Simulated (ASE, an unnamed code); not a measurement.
# Random rock-salt alloy of TaC and ZrC (64 atoms): cost and accuracy of settings, part 2 of 3

Aim: see how far forces, energy and pressure of random rock-salt alloy of TaC and ZrC (64 atoms) move when the settings change, and what each change costs. A setting counts as converged where the r.m.s. difference of forces stays under 1 % of the r.m.s. force.

unnamed code; Kohn-Sham DFT, PBE, PAW (set soft_2), plane waves.

The cell: 9 Zr, 32 C and 23 Ta. The host structure and its lattice constant were typed by rule, without a check against the phase diagram. Spin–orbit coupling is left out.

So far. Step 3 (Cutoff 600 eV): Forces differ from the reference by 0.40 meV/Å r.m.s., 0.090 % of their size, well within a tolerance of 1 %; the energy by -1.7 meV/atom. It took 1.8 min and 8 cycles; the reference's time can't be set against it, since the two runs asked for unlike analyses. Step 4 (Γ point alone): Forces differ from the reference by 229 meV/Å r.m.s., 52 % of their size, far over a tolerance of 1 %; the energy by -46 meV/atom and the pressure by -2.3 GPa.

### Step 5. Spin polarised

Spin is switched on, but no starting moments are typed.

File input.yaml:

```yaml
crystal:
  lattice:
    - [9.0482, 0.0, 0.0]
    - [0.0, 9.0482, 0.0]
    - [0.0, 0.0, 9.0482]
  atoms:
    [... the 64 atom lines of step 2 ...]
kpoints:
  mp_grid: { grid: [2, 2, 2] }
hamiltonian:
  xc: pbe
scf:
  occupations: { method: fermi_dirac, width: 0.05 }
output:
  forces: true
  stress: true
  populations: true
  dos:
    method: { smearing: { sigma: 0.08 } }
    de: 0.1
    projected: { site_lists: { C: [C], Ta: [Ta], Zr: [Zr] } }
  eigenvalues: true
magnetization:
  spin_polarized: true
```

Run with:

```bash
> dft run input.yaml --threads 4 --pin off --max-ram 8192MiB --backend cpu --events-out ev --progress --plain --runs-dir out
```

Numbers of over 12 decimals in the logs are rounded to 6 here.

Output:

```text
band count auto-derived: 375 (N_el = 535.0; filled up to band 268; 332 by the electrons, moments and atoms)
[...]
Crystal: 64 atoms, lattice volume = 740.775 Å³
Basis set: ecut = 420 eV, 14411 PW (Γ), exchange–correlation on 128×128×128 points (8 copies of the dense FFT grid, shifted against one another)
Bands: 375, of which v1, the nominal top of the filled ones, is band 268 counted from 1 (267 counted from 0)
Symmetry: 1 space group operations
[...]
k-points: 8
[...]
SCF iter   1: F=—  HF=-274206.007742 eV  |F-HF|=—  |Δ(HF+E_count)|=         —  Δρ=5.75e-2 (↑5.75e-2 ↓5.75e-2)  dr2=2.07e2  dr2_m=0.00e0  M=0.000 μB ∫|m|=0.000 μB  β_m=0.30  ethr=3.10e-3  ⟨swp⟩=5.1  Hψ=10872  notcnv=0  defer=196
[...]
spin=Collinear: Kerker preconditioning applied to the charge; magnetization (m = ρ↑ − ρ↓) channel mixes plain (no charge-response kernel on spin).
SCF iter   2: F=—  HF=-274179.243552 eV  |F-HF|=—  |Δ(HF+E_count)|=    2.68e1  Δρ=3.27e-2 (↑3.27e-2 ↓3.27e-2)  dr2=7.85e1  dr2_m=0.00e0  M=0.000 μB ∫|m|=0.000 μB  β_m=0.49  ethr=3.10e-3  ⟨swp⟩=2.6  Hψ=4677  notcnv=0  defer=725
SCF iter   3: F=—  HF=-274167.155497 eV  |F-HF|=—  |Δ(HF+E_count)|=    1.21e1  Δρ=8.87e-3 (↑8.87e-3 ↓8.87e-3)  dr2=2.73e0  dr2_m=0.00e0  M=0.000 μB ∫|m|=0.000 μB  β_m=0.73  ethr=3.10e-3  ⟨swp⟩=3.5  Hψ=4949  notcnv=0  defer=721
[...]
SCF iter  14: F=—  HF=-274166.940242 eV  |F-HF|=—  |Δ(HF+E_count)|=   1.07e-8  Δρ=1.39e-6 (↑1.39e-6 ↓1.39e-6)  dr2=1.38e-7  dr2_m=0.00e0  M=0.000 μB ∫|m|=0.000 μB  β_m=0.88  ethr=1.87e-11  ⟨swp⟩=12.4  Hψ=15265  notcnv=0
SCF iter  15: F=-274166.940242 eV  HF=-274166.940242 eV  |F-HF|=5.53e-9  |Δ(HF+E_count)|=   2.05e-8  Δρ=4.59e-7 (↑4.59e-7 ↓4.59e-7)  dr2=8.83e-9  dr2_m=0.00e0  M=0.000 μB ∫|m|=0.000 μB  ethr=1.87e-11  ⟨swp⟩=3.0  Hψ=6213  notcnv=0
SCF 1 converged in 15 iterations: F = -274166.940242 eV  dr2 = 8.83e-9
[...]
SCF converged after 15 iterations
Magnetization: 0.0000 μB (267.5000 up, 267.5000 down)
Absolute magnetization: 0.0000 μB (∫|ρ↑−ρ↓|)
[...]
Per-site moments (μB) at R_I (Å): [(0.0, 0.925596), (0.0, 0.924070), (0.0, 0.920495), (0.0, 0.913099), (0.0, 0.913099), (0.0, 0.920761), (0.0, 0.924292), (0.0, 0.925911), [...]
Free energy (F): -274166.940242 eV
[...]
Internal energy: -274166.504614 eV  (E = F + TS)
E sigma→0 (E₀):  -274166.722428 eV
Entropy (-TS):   -0.435628 eV (-6.807 meV/atom)
Fermi energy:    18.430673 eV
[...]
Σ components = -274166.940242   (vs F -274166.940242, Δ=0.00e0)
--- Forces (eV/Å), atoms counted from 1 ---
  atom   1  Zr    -0.14566219    -0.11625681    -0.52377468
  atom   2  C      0.78173562    -0.03181305     0.04822332
  atom   3  Ta    -0.15357792    -0.05735353     0.04217483
  atom   4  C     -0.45231888     0.17238284     0.11137432
[...]
atom  64  C     -0.09917029    -0.33624625    -1.15041389
  max |Σ_I F_I| component: 5.40e-6 eV/Å
--- Stress (GPa, compression-positive) ---
        2.697514      -0.079491       0.051136
       -0.079491       2.735482       0.088067
        0.051136       0.088067       2.597426
  P = ⅓ Tr σ = 2.6768 GPa (26.768 kbar)
--- Band table (eV; the first three rows and the last of 16) ---
[...]
--- Löwdin populations: 64 sites ---
  site symbol       q [e]    m [muB]
     0     Zr     11.3395     0.0000
     1      C      4.8000     0.0000
     2     Ta     12.1104     0.0000
[...]
63      C      4.7643     0.0000
  spilling = 0.003218 (of n_electrons = 535.000000)
```

Elapsed: 2.3 min, on 4 threads of Intel Xeon 6975P-C (Granite Rapids), shared host; peak memory 6.2 GiB; 7.3 min of CPU time.

The program notes that spin was on with no starting moments and the stability of the SCF solution was not settled.

Forces differ from the reference by 0.027 meV/Å r.m.s., 0.0061 % of their size. It took 2.3 min and 15 cycles; the reference's time can't be set against it, since the two runs asked for unlike analyses. The run ended on the unpolarised solution; from a start without moments that doesn't show that none is preferred.

The run gave:

* free energy: -274166.9402 eV
* free energy per atom: -4283.8584 eV/atom
* SCF cycles: 15
* pressure: 2.677 GPa
* r.m.s. force component: 0.4421 eV/Å
* longest force: 1.669 eV/Å
* Fermi energy: 18.43 eV
* levels partly filled by over 2 per cent: 150
* spilling of the projection: 0.003218

Length of the force by element:

```csv
element,coordination,atoms,mean length of the force (eV/Å),spread,least,most
C,all,32,0.825,0.350,0.25,1.67
Ta,all,23,0.513,0.208,0.144,0.992
Zr,all,9,0.675,0.281,0.332,1.25
```

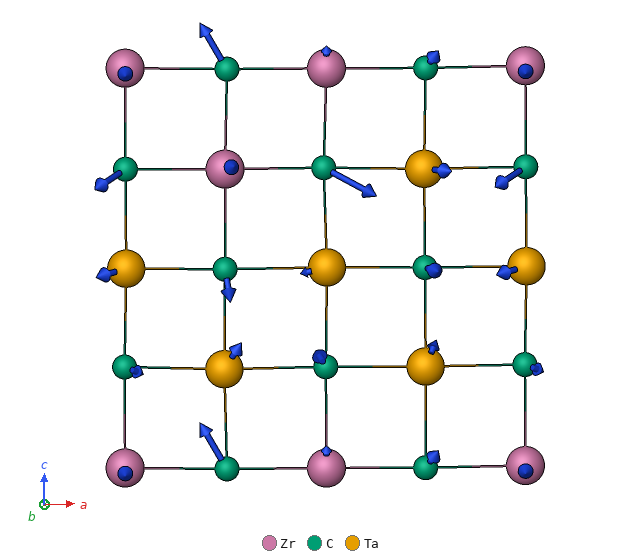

Forces as arrows; the longest in the cell is 1.67 eV/Å. Drawn is a slice 4 Å thick, seen along the normal of the ac plane.

Löwdin charges by element (they lack the spilled electrons, 0.027 e an atom on average):

```csv
element,coordination,atoms,mean charge (e),spread,least,most
C,all,32,-0.784,0.0179,-0.822,-0.749
Ta,all,23,0.907,0.0158,0.872,0.929
Zr,all,9,0.663,0.0068,0.655,0.675
```

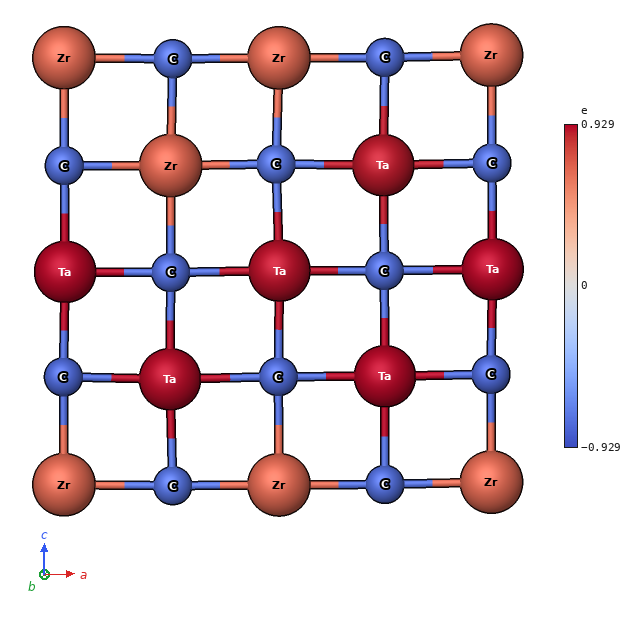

Atoms coloured by Löwdin charge. Drawn is a slice 4 Å thick, seen along the normal of the ac plane.

Charge against the make-up of the first shell:

```csv
Zr neighbours of C,atoms,mean charge (e)
0,2,-0.812
1,15,-0.796
2,7,-0.78
3,7,-0.761
4,1,-0.749
```

States in the cell by windows of 1 eV, zero at the Fermi level; the larger projections on atomic orbitals stand beside the total:

```csv
from (eV),to (eV),total up,total down,Ta d,C p,Zr d
-10,-9,0.7,0.7,0.0,0.0,0.0
-9,-8,0.0,0.0,0.0,0.0,0.0
-8,-7,1.4,1.4,0.9,1.2,0.3
-7,-6,7.9,7.9,4.7,7.2,1.3
-6,-5,13.8,13.8,7.7,14.0,2.1
-5,-4,29.5,29.5,20.6,30.1,4.9
-4,-3,31.5,31.5,22.0,30.6,7.8
-3,-2,8.0,8.0,4.1,8.1,3.1
-2,-1,5.9,5.9,3.4,7.1,1.1
-1,0,8.4,8.4,8.0,6.5,1.6
0,1,9.6,9.6,10.1,4.8,3.0
1,2,12.7,12.7,15.4,5.6,3.4
2,3,21.1,21.1,27.9,5.9,6.1
3,4,26.4,26.4,31.5,9.1,9.0
```

The curve was stored every 0.10 eV, coarse against its broadening of 0.08 eV, so these counts are rough.

Between -26 and -10 eV lie 63 more states.

The stored curve holds about 277 of the 535 electrons; the rest, give or take the few that broadening carries across the Fermi level, lie in deeper levels below its range.

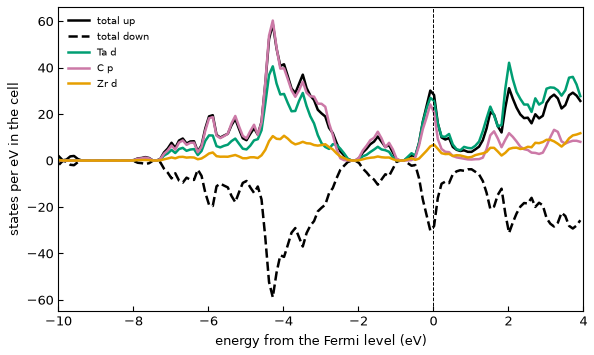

Total and projected density of states, with the broadening of the input. Down spins are drawn downwards.

The levels nearest the highest filled one (over half full), pooled over k-points and spins:

```csv
level less the highest filled one (eV),occupation
-0.0099,0.58
-0.0099,0.58
-5.0e-4,0.533
-5.0e-4,0.533
0,0.531
0,0.531
0.0076,0.493
0.0076,0.493
0.0099,0.482
0.0099,0.482
0.0117,0.473
0.0117,0.473
```

### Step 6. Dispersion D3(BJ)+ATM

Semilocal functionals miss long-range dispersion, so a term for it is added. Such a term doesn't depend on the density, so the levels stay.

This step: Kohn-Sham DFT, PBE+D3(BJ) with three-body term, PAW (set soft_2), plane waves (unnamed code).

input.yaml: that of step 5 with these lines changed.

```diff
@@ -11,2 +11,3 @@
   xc: pbe
+  dispersion: d3bjatm
 scf:
@@ -22,3 +23 @@
   eigenvalues: true
-magnetization:
-  spin_polarized: true
```

Output:

```text
[...]
Crystal: 64 atoms, lattice volume = 740.775 Å³
Basis set: ecut = 420 eV, 14411 PW (Γ), exchange–correlation on 128×128×128 points (8 copies of the dense FFT grid, shifted against one another)
Bands: 332, of which v1, the nominal top of the filled ones, is band 268 counted from 1 (267 counted from 0)
Symmetry: 1 space group operations
[...]
k-points: 8
[...]
SCF iter   1: F=—  HF=-274192.648926 eV  |F-HF|=—  |Δ(HF+E_count)|=         —  Δρ=4.58e-3  dr2=8.01e-1  ethr=1.77e-3  ⟨swp⟩=5.4  Hψ=9695  notcnv=0  defer=253
[...]
SCF iter   7: F=—  HF=-274192.579849 eV  |F-HF|=—  |Δ(HF+E_count)|=   1.86e-7  Δρ=7.01e-6  dr2=5.53e-7  ethr=1.01e-9  ⟨swp⟩=2.0  Hψ=3349  notcnv=0  defer=262
SCF iter   8: F=-274192.579849 eV  HF=-274192.579849 eV  |F-HF|=3.89e-8  |Δ(HF+E_count)|=   3.38e-8  Δρ=2.33e-6  dr2=5.85e-8  ethr=1.87e-11  ⟨swp⟩=10.6  Hψ=11105  notcnv=0
SCF 1 converged in 8 iterations: F = -274192.579849 eV  dr2 = 5.85e-8
[...]
SCF converged after 8 iterations
Free energy (F): -274192.579849 eV
[...]
Internal energy: -274192.144221 eV  (E = F + TS)
E sigma→0 (E₀):  -274192.362035 eV
Entropy (-TS):   -0.435628 eV (-6.807 meV/atom)
Fermi energy:    18.430672 eV
[...]
Σ components = -274192.579849   (vs F -274192.579849, Δ=0.00e0)
--- Forces (eV/Å), atoms counted from 1 ---
  atom   1  Zr    -0.14482328    -0.11678461    -0.52307511
  atom   2  C      0.78188625    -0.03217598     0.04823443
  atom   3  Ta    -0.15340751    -0.05645456     0.04304197
  atom   4  C     -0.45190943     0.17254878     0.11114685
[...]
atom  64  C     -0.09984221    -0.33632166    -1.15049169
  max |Σ_I F_I| component: 1.30e-5 eV/Å
--- Stress (GPa, compression-positive) ---
       -2.558157      -0.079463       0.051259
       -0.079463      -2.519830       0.088259
        0.051259       0.088259      -2.657534
  P = ⅓ Tr σ = -2.5785 GPa (-25.785 kbar)
--- Band table (eV; the first three rows and the last of 8) ---
[...]
--- Löwdin populations: 64 sites ---
  site symbol       q [e]
     0     Zr     11.3395
     1      C      4.8000
     2     Ta     12.1104
[...]
63      C      4.7643
  spilling = 0.003218 (of n_electrons = 535.000000)
```

Run time: 64 s. Hardware: 4 threads; peak memory 5.1 GiB.

Forces differ from the reference by 0.49 meV/Å r.m.s., 0.11 % of their size; the pressure by -5.3 GPa.

### Step 7. Functional r2SCAN (500 eV)

The meta-GGA r2SCAN uses the kinetic energy density as well as the density and its gradient. Besides, the cutoff goes from 420 to 500 eV.

This step: Kohn-Sham DFT, r2SCAN, PAW (set soft_2), plane waves (unnamed code).

input.yaml: that of step 6 with these lines changed.

```diff
@@ -10,4 +10,3 @@
 hamiltonian:
-  xc: pbe
-  dispersion: d3bjatm
+  xc: r2scan
 scf:
@@ -19,3 +18,3 @@
   dos:
-    method: { smearing: { sigma: 0.08 } }
+    method: { smearing: { sigma: 0.15 } }
     de: 0.1
```

Output:

```text
[...]
Crystal: 64 atoms, lattice volume = 740.775 Å³
Basis set: ecut = 500 eV, 18853 PW (Γ), exchange–correlation on 288×288×288 points (64 copies of the dense FFT grid, shifted against one another)
Bands: 332, of which v1, the nominal top of the filled ones, is band 268 counted from 1 (267 counted from 0)
Symmetry: 1 space group operations
[...]
k-points: 8
[...]
SCF iter   1: F=—  HF=-274573.553868 eV  |F-HF|=—  |Δ(HF+E_count)|=         —  Δρ=9.32e-3  dr2=1.32e0  dr2_τ=4.76e0  ethr=1.77e-3  ⟨swp⟩=6.0  Hψ=9678  notcnv=0  defer=254
[...]
SCF iter   8: F=—  HF=-274575.069174 eV  |F-HF|=—  |Δ(HF+E_count)|=   2.45e-6  Δρ=1.12e-5  dr2=1.21e-6  dr2_τ=7.97e-8  ethr=2.91e-9  ⟨swp⟩=2.0  Hψ=3416  notcnv=0  defer=370
SCF iter   9: F=-274575.069174 eV  HF=-274575.069174 eV  |F-HF|=1.69e-8  |Δ(HF+E_count)|=   2.36e-7  Δρ=2.40e-6  dr2=6.63e-8  dr2_τ=1.00e-8  ethr=1.87e-11  ⟨swp⟩=10.0  Hψ=13624  notcnv=0
SCF 1 converged in 9 iterations: F = -274575.069174 eV  dr2 = 6.63e-8
[...]
SCF converged after 9 iterations
Free energy (F): -274575.069174 eV
[...]
Internal energy: -274574.694808 eV  (E = F + TS)
E sigma→0 (E₀):  -274574.881991 eV
Entropy (-TS):   -0.374366 eV (-5.849 meV/atom)
Fermi energy:    18.506682 eV
[...]
Σ components = -274575.069174   (vs F -274575.069174, Δ=0.00e0)
--- Forces (eV/Å), atoms counted from 1 ---
  atom   1  Zr    -0.16833600    -0.12066060    -0.51330238
  atom   2  C      0.82940695    -0.03767505     0.07097930
  atom   3  Ta    -0.15472499    -0.05351181     0.11233303
  atom   4  C     -0.50461198     0.16133965     0.10109137
[...]
atom  64  C     -0.09037906    -0.32817146    -1.21607911
  max |Σ_I F_I| component: 4.66e-5 eV/Å
--- Stress (GPa, compression-positive) ---
        0.949989      -0.097391       0.020580
       -0.097391       1.029064       0.111115
        0.020580       0.111115       0.827833
  P = ⅓ Tr σ = 0.9356 GPa (9.356 kbar)
--- Band table (eV; the first three rows and the last of 8) ---
[...]
--- Löwdin populations: 64 sites ---
  site symbol       q [e]
     0     Zr     11.2697
     1      C      4.8476
     2     Ta     12.0689
[...]
63      C      4.8173
  spilling = 0.003380 (of n_electrons = 535.000000)
```

Wall time 2 min (4 threads); peak memory 7.2 GiB.

Forces differ from the reference by 41 meV/Å r.m.s., 9.3 % of their size; the pressure by -1.7 GPa. It took 2 min and 9 cycles; the reference's time can't be set against it, since the two runs asked for unlike analyses.

### Step 8. Cutoff 200 eV

The basis is cut, and this run measures the price in accuracy. It goes from 420 to 200 eV.

This step: Kohn-Sham DFT, PBE, PAW (set soft_2), plane waves (unnamed code).

input.yaml: that of step 7 with these lines changed.

```diff
@@ -10,3 +10,3 @@
 hamiltonian:
-  xc: r2scan
+  xc: pbe
 scf:
@@ -16,3 +16,3 @@
   stress: true
-  populations: true
+  populations: intrinsic
   dos:
@@ -22 +22,3 @@
   eigenvalues: true
+basis:
+  ecutwfc: "200 eV"
```

Output:

```text
Warning: basis.ecutwfc = 200 eV is below the records' recommended 420 eV, and the density's cutoff is lower with it unless basis.ecutrho_ratio is high enough to keep the records' density cutoff: compare with a run at a higher cutoff
[...]
Crystal: 64 atoms, lattice volume = 740.775 Å³
Basis set: ecut = 200 eV, 4729 PW (Γ), exchange–correlation on 90×90×90 points (8 copies of the dense FFT grid, shifted against one another)
Bands: 332, of which v1, the nominal top of the filled ones, is band 268 counted from 1 (267 counted from 0)
Symmetry: 1 space group operations
[...]
k-points: 8
[...]
SCF iter   1: F=—  HF=-274088.406242 eV  |F-HF|=—  |Δ(HF+E_count)|=         —  Δρ=4.68e-2  dr2=9.15e0  ethr=1.77e-3  ⟨swp⟩=4.0  Hψ=9465  notcnv=0  defer=128
[...]
SCF iter  10: F=-274086.198498 eV  HF=-274086.198498 eV  |F-HF|=4.71e-9  |Δ(HF+E_count)|=   8.09e-8  Δρ=1.02e-6  dr2=8.93e-9  ethr=1.87e-11  ⟨swp⟩=8.2  Hψ=8799  notcnv=0
SCF 1 converged in 10 iterations: F = -274086.198498 eV  dr2 = 8.93e-9
[...]
SCF converged after 10 iterations
Free energy (F): -274086.198498 eV
[...]
Internal energy: -274085.780342 eV  (E = F + TS)
E sigma→0 (E₀):  -274085.989420 eV
Entropy (-TS):   -0.418156 eV (-6.534 meV/atom)
Fermi energy:    18.562786 eV
[...]
--- Forces (eV/Å), atoms counted from 1 ---
  atom   1  Zr    -0.13979759    -0.14162860    -0.63141172
  atom   2  C      0.76915916    -0.01867351     0.05215579
  atom   3  Ta    -0.19608240    -0.07612319     0.01585961
  atom   4  C     -0.42326073     0.19938892     0.07656410
  atom   5  Ta     0.38809406    -0.60168855     0.44629144
  atom   6  C     -0.19846291    -0.01391905     0.45326133
  atom   7  Ta     0.12351568    -0.00694275    -0.40119172
  atom   8  C     -0.05772127     0.05407139    -0.23238841
  atom   9  Ta    -0.53521546     0.18653800    -0.49348017
  atom  10  C     -0.01292195     0.31304407    -0.02875333
  atom  11  Ta    -0.29973353     0.18786311    -0.37605414
  atom  12  C      0.00444756    -0.51143077     0.19644531
  atom  13  Ta     0.03875692     0.01837014     0.63046799
  atom  14  C     -0.20633931     0.77827550    -0.54752570
[...]
atom  63  Zr     0.32438991     0.68137329    -1.15857877
  atom  64  C     -0.11552510    -0.38247994    -1.11447815
  max |Σ_I F_I| component: 6.29e-4 eV/Å
--- Stress (GPa, compression-positive) ---
       -0.018459      -0.058670       0.114290
       -0.058670      -0.164459       0.164799
        0.114290       0.164799      -0.216065
  P = ⅓ Tr σ = -0.1330 GPa (-1.330 kbar)
--- Band table (eV; the first three rows and the last of 8) ---
[...]
--- intrinsic populations: 64 sites ---
  site symbol       q [e]
     0     Zr     11.3999
     1      C      4.8038
     2     Ta     12.1577
[...]
63      C      4.7625
  spilling = 0.000000 (of n_electrons = 535.000000)
```

Elapsed: 26 s, on 4 threads; peak memory 2.2 GiB.

The program notes that the cutoff lies under the one recommended for these potentials.

Forces differ from the reference by 46 meV/Å r.m.s., 10 % of their size, far over a tolerance of 1 %; the energy by +1262 meV/atom and the pressure by -2.8 GPa. The setting is coarser than the default on purpose.

### Step 9. What each setting buys

Each row is set against the plane-wave reference (Kohn-Sham DFT, PBE, PAW (set soft_2), plane waves; r.m.s. force component 0.442 eV/Å). Energies are set beside the reference only for runs with its functional, potentials and electron count. The program adds a Pulay correction for the finite basis to its stress, so pressure follows the cutoff otherwise than in a code without one. Times are for 4 threads of Intel Xeon 6975P-C (Granite Rapids), shared host. The reference's time includes ELF and grids, which some other runs skip.

```csv
run,"Δ force, r.m.s. (meV/Å)",share of r.m.s. force (%),Δ energy (meV/atom),Δ pressure (GPa),cycles,time,host memory (GiB)
reference,-,-,-,-,8,71 s,5.1
cutoff 600 eV,0.397,0.0897,-1.66,-0.0149,8,1.8 min,5.5
Γ point alone,229,51.9,-46.0,-2.29,8,7.8 s,1.1
spin polarised §,0.027,0.0061,0,1.0e-4,15,2.3 min,6.2
dispersion D3(BJ)+ATM,0.495,0.112,-,-5.26,8,64 s,5.1
functional r2SCAN (500 eV),40.9,9.25,-,-1.74,9,2 min,7.2
cutoff 200 eV,45.7,10.3,1262,-2.81,10,26 s,2.2
```

§ No starting moments were typed, so this run doesn't test for magnetism.

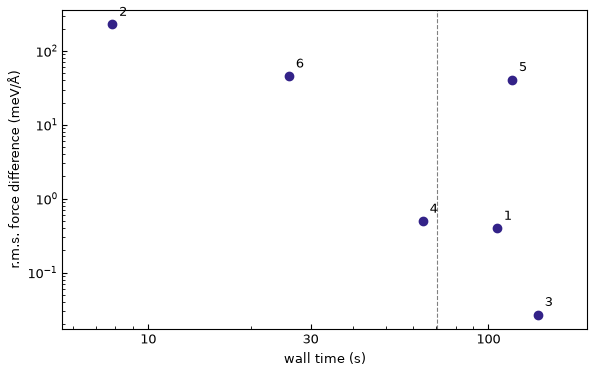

Force difference from the reference against wall time; the dashed line marks the reference's time. Points: 1 cutoff 600 eV; 2 Γ point alone; 3 spin polarised; 4 dispersion D3(BJ)+ATM; 5 functional r2SCAN (500 eV); 6 cutoff 200 eV.

(Continued in part 3 of 3.)

[Logs are printed without paths, hosts, clocks, repeated set-up lines and the standing remarks that a program may print on its own settings, such as how far it seeks lower states.]

[Hosts, paths, dates, database ids (printed as entryN), source tags and the programs' standing remarks are cut or masked in the printed files.]
